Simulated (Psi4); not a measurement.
Single-point calculation, with input and output: C2H5O (charge −1)

C2H5O, charge −1, computed with HF/def2-SVP, RHF (Psi4 1.11).

The geometry comes from this level: GFN2-xTB.

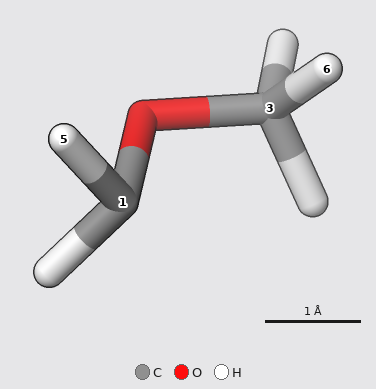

The structure as given in the input (stick view, seen at a tilt; atoms are numbered from 1 in the order of the input). Bond lengths as drawn: C–H 1.11 to 1.14 Å and C–O 1.37 to 1.53 Å.

### Input (c2h5o.json)
```
{
  "schema_name": "qcschema_input",
  "schema_version": 1,
  "molecule": {
    "schema_name": "qcschema_molecule",
    "schema_version": 2,
    "symbols": ["C", "O", "C", "H", "H", "H", "H", "H"],
    "geometry": [-2.00176799, 1.34164886, -0.77962541, 0.47246933, -0.09669729, -1.24417678, 1.39571392, -1.00888698, 0.99316446, -3.3285636, 0.40162349, -2.18151874, -1.59970986, 3.22876716, -1.72167278, 1.79429496, 0.50484033, 2.38581703, 3.18375388, -2.02117547, 0.61860185, 0.08380935, -2.3501012, 1.92942927],
    "molecular_charge": -1,
    "molecular_multiplicity": 1,
    "fix_symmetry": "c1",
    "fix_com": true,
    "fix_orientation": true
  },
  "driver": "energy",
  "model": {
    "method": "scf",
    "basis": "def2-SVP"
  },
  "keywords": {
    "puream": true,
    "e_convergence": 1e-09,
    "d_convergence": 1e-08,
    "scf_type": "pk"
  }
}
```

Launch command:
```bash
psi4 --qcschema c2h5o.json -n 1 --memory 1600MB
```

### What the program printed
```
Psi4 1.11 release

   => Loading Basis Set <=

    Name: DEF2-SVP
    Role: ORBITAL
    Keyword: BASIS

         ---------------------------------------------------------
                                   SCF
                              RHF Reference
                        1 Threads,   1525 MiB Core
         ---------------------------------------------------------

  ==> Geometry <==

    Molecular point group: c1
    Full point group: C1

    Geometry (in Bohr), charge = -1, multiplicity = 1:

       Center              X                  Y                   Z               Mass
    ------------   -----------------  -----------------  -----------------  -----------------
         C           -2.001767990000     1.341648860000    -0.779625410000    12.000000000000
         O            0.472469330000    -0.096697290000    -1.244176780000    15.994914619570
         C            1.395713920000    -1.008886980000     0.993164460000    12.000000000000
         H           -3.328563600000     0.401623490000    -2.181518740000     1.007825032230
         H           -1.599709860000     3.228767160000    -1.721672780000     1.007825032230
         H            1.794294960000     0.504840330000     2.385817030000     1.007825032230
         H            3.183753880000    -2.021175470000     0.618601850000     1.007825032230
         H            0.083809350000    -2.350101200000     1.929429270000     1.007825032230

  Running in c1 symmetry.

  Rotational constants: A =      1.28887  B =      0.32899  C =      0.29077 [cm^-1]
  Rotational constants: A =  38639.38251  B =   9862.79601  C =   8716.93994 [MHz]
  Nuclear repulsion =   75.015736753226037

  Charge       = -1
  Multiplicity = 1
  Electrons    = 26
  Nalpha       = 13
  Nbeta        = 13

  ==> Algorithm <==

  SCF Algorithm Type is PK.
  DIIS enabled.
  MOM disabled.
  Fractional occupation disabled.
  Guess Type is SAD.
  Energy threshold   = 1.00e-09
  Density threshold  = 1.00e-08
  Integral threshold = 1.00e-12

  ==> Primary Basis <==

  Basis Set: DEF2-SVP
    Blend: DEF2-SVP
    Number of shells: 33
    Number of basis functions: 67
    Number of Cartesian functions: 70
    Spherical Harmonics?: true
    Max angular momentum: 2

  ==> Integral Setup <==

  Using in-core PK algorithm.
   Calculation information:
      Number of atoms:                   8
      Number of AO shells:              33
      Number of primitives:             61
      Number of atomic orbitals:        70
      Number of basis functions:        67

      Integral cutoff                 1.00e-12
      Number of threads:                 1

  Performing in-core PK
  Using 5191562 doubles for integral storage.
  We computed 155997 shell quartets total.
  Whereas there are 157641 unique shell quartets.

  ==> DiskJK: Disk-Based J/K Matrices <==

    J tasked:                  Yes
    K tasked:                  Yes
    wK tasked:                  No
    Memory [MiB]:             1144
    Schwarz Cutoff:          1E-12

  Minimum eigenvalue in the overlap matrix is 1.1097249762E-02.
  Reciprocal condition number of the overlap matrix is 2.1653623697E-03.
    Using symmetric orthogonalization.

  ==> Pre-Iterations <==

  SCF Guess: Superposition of Atomic Densities via on-the-fly atomic UHF (no occupation information).

   -------------------------
    Irrep   Nso     Nmo
   -------------------------
     A         67      67
   -------------------------
    Total      67      67
   -------------------------

  ==> Iterations <==

                        Total Energy        Delta E     RMS |[F,P]|

   @RHF iter SAD:  -152.31067863734663   -1.52311e+02   0.00000e+00
   @RHF iter   1:  -153.13286298218841   -8.22184e-01   6.34618e-03 ADIIS/DIIS
   @RHF iter   2:  -153.22705663573407   -9.41937e-02   3.09854e-03 ADIIS/DIIS
   @RHF iter   3:  -153.24641009050362   -1.93535e-02   5.87899e-04 ADIIS/DIIS
   @RHF iter   4:  -153.24743002085410   -1.01993e-03   2.21961e-04 ADIIS/DIIS
   @RHF iter   5:  -153.24756526530695   -1.35244e-04   5.13256e-05 DIIS
   @RHF iter   6:  -153.24757560759585   -1.03423e-05   1.32607e-05 DIIS
   @RHF iter   7:  -153.24757691462725   -1.30703e-06   4.41048e-06 DIIS
   @RHF iter   8:  -153.24757703670454   -1.22077e-07   1.39990e-06 DIIS
   @RHF iter   9:  -153.24757705199519   -1.52907e-08   3.21216e-07 DIIS
   @RHF iter  10:  -153.24757705275337   -7.58178e-10   7.67399e-08 DIIS
   @RHF iter  11:  -153.24757705280703   -5.36602e-11   1.90332e-08 DIIS
   @RHF iter  12:  -153.24757705281058   -3.55271e-12   4.29758e-09 DIIS
  Energy and wave function converged.

  ==> Post-Iterations <==

    Orbital Energies [Eh]
    ---------------------

    Doubly Occupied:

       1A    -20.290491     2A    -11.072475     3A    -10.963895
       4A     -1.086543     5A     -0.698451     6A     -0.568165
       7A     -0.409374     8A     -0.405439     9A     -0.347237
      10A     -0.272762    11A     -0.242720    12A     -0.162454
      13A     -0.041211

    Virtual:

      14A      0.364973    15A      0.430848    16A      0.434711
      17A      0.450581    18A      0.497673    19A      0.522264
      20A      0.626468    21A      0.833460    22A      0.845881
      23A      0.920557    24A      0.992212    25A      1.009372
      26A      1.037172    27A      1.049622    28A      1.082505
      29A      1.089795    30A      1.129512    31A      1.157563
      32A      1.169389    33A      1.227047    34A      1.480077
      35A      1.492805    36A      1.672013    37A      1.674074
      38A      1.819189    39A      1.880943    40A      1.919342
      41A      1.994218    42A      2.080177    43A      2.161169
      44A      2.171799    45A      2.201543    46A      2.259346
      47A      2.353077    48A      2.360551    49A      2.367689
      50A      2.419789    51A      2.495071    52A      2.647710
      53A      2.693318    54A      2.777465    55A      2.825891
      56A      2.887378    57A      2.945771    58A      3.192350
      59A      3.221544    60A      3.334010    61A      3.352135
      62A      3.491955    63A      3.523046    64A      3.702006
      65A      3.717808    66A      3.871554    67A      4.129183

    Final Occupation by Irrep:
              A
    DOCC [    13 ]
    NA   [    13 ]
    NB   [    13 ]

  @RHF Final Energy:  -153.24757705281058

   => Energetics <=

    Nuclear Repulsion Energy =             75.0157367532260366
    One-Electron Energy =                -363.4041930993100209
    Two-Electron Energy =                 135.1408792932734286
    Total Energy =                       -153.2475770528105841

Computation Completed

Properties will be evaluated at   0.000000,   0.000000,   0.000000 [a0]

Properties computed using the SCF density matrix

 Multipole Moments:

 ------------------------------------------------------------------------------------
     Multipole            Electronic (a.u.)      Nuclear  (a.u.)        Total (a.u.)
 ------------------------------------------------------------------------------------

 L = 1.  Multiply by 2.5417464519 to convert [e a0] to [Debye]
 Dipole X            :          0.9741080            0.2770149            1.2511230
 Dipole Y            :         -1.8406014            0.9869473           -0.8536541
 Dipole Z            :          8.2570542           -7.6415233            0.6155309
 Magnitude           :                                                    1.6349044

 ------------------------------------------------------------------------------------

	total time  =          1 seconds =       0.02 minutes

    Psi4 run time: 0:00:00.94
```

### File result.json
```
{
 "driver": "energy",
 "model": {
  "method": "scf",
  "basis": "def2-SVP"
 },
 "success": true,
 "return_result": -153.24757705281058,
 "properties": {
  "calcinfo_nbasis": 67,
  "calcinfo_nmo": 67,
  "calcinfo_nalpha": 13,
  "calcinfo_nbeta": 13,
  "calcinfo_natom": 8,
  "nuclear_repulsion_energy": 75.01573675322604,
  "return_energy": -153.24757705281058,
  "scf_one_electron_energy": -363.40419309931,
  "scf_two_electron_energy": 135.14087929327343,
  "scf_dipole_moment": [1.2511229749859414, -0.8536540957310335, 0.6155308868527793],
  "scf_total_energy": -153.24757705281058,
  "scf_iterations": 12
 }
}
```

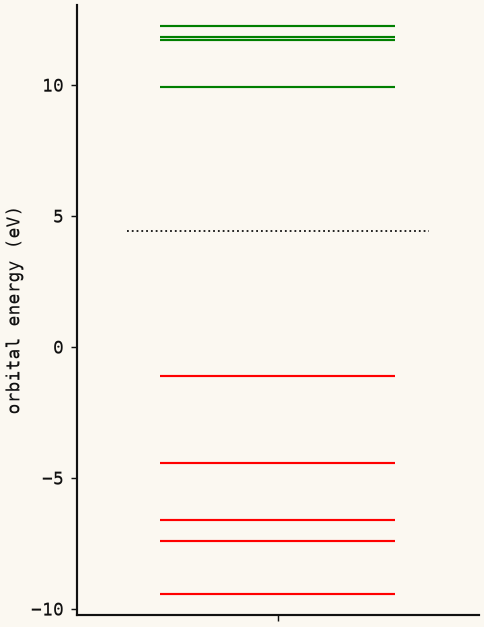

Orbital energies near the frontier; the dotted line parts filled from empty levels, and levels within 0.02 eV of each other stand side by side. Highest filled −1.12 eV, lowest empty 9.93 eV, 11.05 eV apart.

### Results in brief

- outcome: converged
- total energy: −153.247577 hartree
- basis functions: 67
- HOMO: −1.12 eV
- LUMO: 9.93 eV
- hardware: 1 thread of Intel Xeon (Granite Rapids), 128 GiB of memory available, shared host
- wall time: 1.8 s
- peak memory: 0.22 GiB
